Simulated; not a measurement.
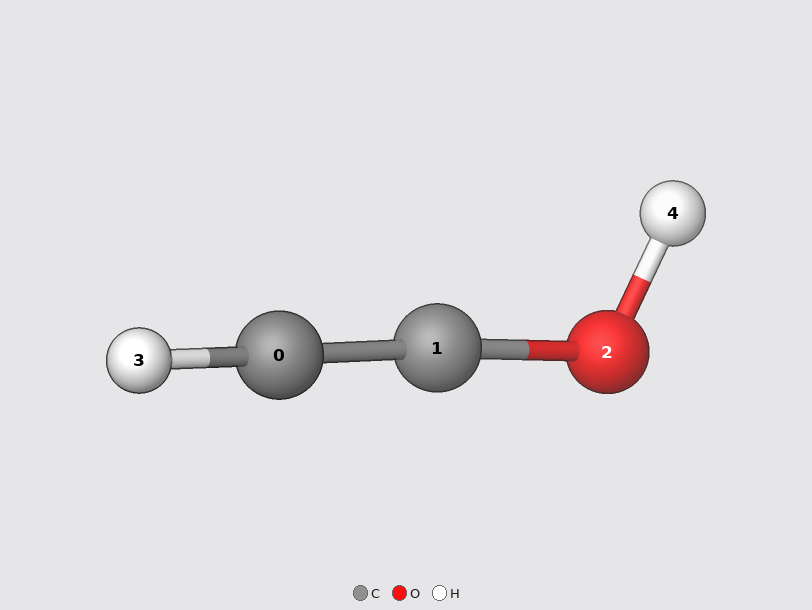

The picture shows the input geometry. Atoms are numbered from 0, in the order of the input.

Input file:

```yaml
crystal:
  periodic: [false, false, false]
  atoms:
    - {symbol: C, position_ang: [-1.018056, 0.026350, -0.432120]}
    - {symbol: C, position_ang: [0.020039, -0.069723, 0.157530]}
    - {symbol: O, position_ang: [1.108008, -0.198780, 0.859471]}
    - {symbol: H, position_ang: [-1.935710, 0.113604, -0.960262]}
    - {symbol: H, position_ang: [1.875619, 0.054948, 0.333881]}
basis:
  gaussian: {orbitals: def2-SVP}
hamiltonian: {xc: {name: BLYP}}
md: {timestep: 1 fs, n_steps: 50, ensemble: nvt_nose_hoover, temperature: 500, initial_velocities: maxwell_boltzmann, seed: 897}
```

It was started with:

```sh
dft run in.yaml --threads 4 --pin off --events-out ev --progress --plain --max-ram 10444MiB
```

Result (its end):

```
mean field -4146.50803630 eV, -152.3813597300 hartree, gradient 1.1e-5 eV, S^2 0.000000; 0 other end points of the search recorded, 0 dependent functions left out
the calculation of the forces begins
reference -4146.50824313 eV, -152.3813673309 hartree; 11, 11 occupied and 41, 41 virtual orbitals, 575 factors
md step    49: t =    49.00 fs  T =   211.8 K  F+E_penalty+E_count = -4146.50803630 eV  E_kin = 0.082138 eV  conserved = -4146.43698597 eV  (29 SCF iters)
these checks for a lower state are left out or cut short: starts, cluster_reference, orbital_swaps, neighbouring_geometries, increment
575 factors; their error is unknown
mean field -4146.56929454 eV, -152.3836109286 hartree, gradient 2.5e-5 eV, S^2 0.000000; 0 other end points of the search recorded, 0 dependent functions left out
the calculation of the forces begins
reference -4146.56950018 eV, -152.3836184857 hartree; 11, 11 occupied and 41, 41 virtual orbitals, 575 factors
575 factors; their error is unknown
mean field -4146.56929454 eV, -152.3836109286 hartree, gradient 2.5e-5 eV, S^2 0.000000; 1 other end points of the search recorded, 0 dependent functions left out
the calculation of the forces begins
reference -4146.56950018 eV, -152.3836184857 hartree; 11, 11 occupied and 41, 41 virtual orbitals, 575 factors
md step    50: t =    50.00 fs  T =   361.6 K  F+E_penalty+E_count = -4146.56929454 eV  E_kin = 0.140217 eV  conserved = -4146.44061527 eV  (25 SCF iters)
Total energy: -4146.56950018 eV, -152.3836184857 hartree
Atom 0 at    -1.034340     0.057134    -0.432362 Å, force    -2.492804    -0.077702    -1.409184 eV/Å
Atom 1 at     0.016364    -0.092450     0.126496 Å, force     2.729165    -0.257493     2.173325 eV/Å
Atom 2 at     1.125976    -0.190908     0.890163 Å, force     0.062191     0.392426    -2.066866 eV/Å
Atom 3 at    -1.979474    -0.032358    -0.966170 Å, force     0.347770     0.211809     0.157831 eV/Å
Atom 4 at     1.872026    -0.020050     0.225322 Å, force    -0.646323    -0.269040     1.144894 eV/Å
Dipole moment:     0.285681     0.014517    -0.216398 e Å
```

Self-consistency was reached.

Cost: the calculation behind this (5 atoms in its input) took 12 s on 4 threads of Arm Neoverse V2. The host was shared with other jobs. The program was a development build.
